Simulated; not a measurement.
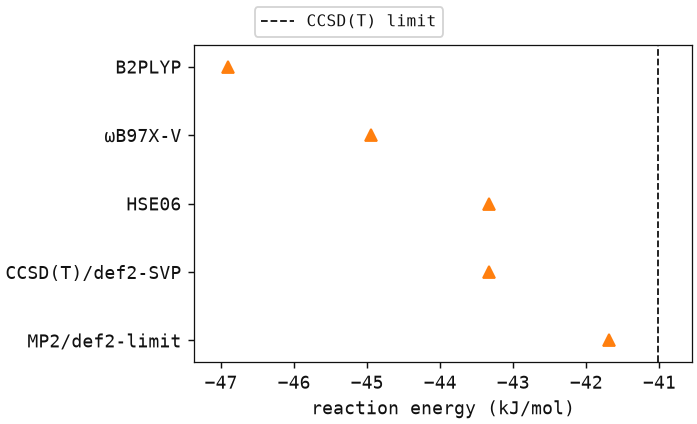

Electronic reaction energy of CH₇Al₂N ([CH3][Al]([NH2])[AlH2]) + H₂O (O) → CH₆Al₂O ([CH3][Al]([OH])[AlH2]) + NH₃ (N) (SMILES in brackets) at several levels (functionals in def2-TZVPP unless a basis is named), isolated molecules at PBE0-D4 triple-zeta geometries, minima by their frequencies, no zero-point or thermal terms. The line is frozen-core CCSD(T) at the basis limit (MP2 extrapolated from triple and quadruple zeta, plus CCSD(T) less MP2 in a smaller set). B2PLYP holds a correlation term that converges slowly with the basis, so part of the distance to the limit is basis error. No dispersion term is added to B2PLYP and HSE06. The distance of CCSD(T)/def2-SVP to the limit includes basis error.

Question: What range do the values span, the line included?

Answer: From −46.9 kJ/mol (B2PLYP) to −41.0 kJ/mol (CCSD(T) limit).

Question: Give the values.

Answer:
| level | kJ/mol | less CCSD(T) limit |
| --- | --- | --- |
| B2PLYP | −46.9 | −5.9 |
| ωB97X-V | −44.9 | −3.9 |
| HSE06 | −43.3 | −2.3 |
| CCSD(T)/def2-SVP | −43.3 | −2.3 |
| MP2/def2-limit | −41.7 | −0.7 |
| CCSD(T) limit | −41.0 | 0.0 |
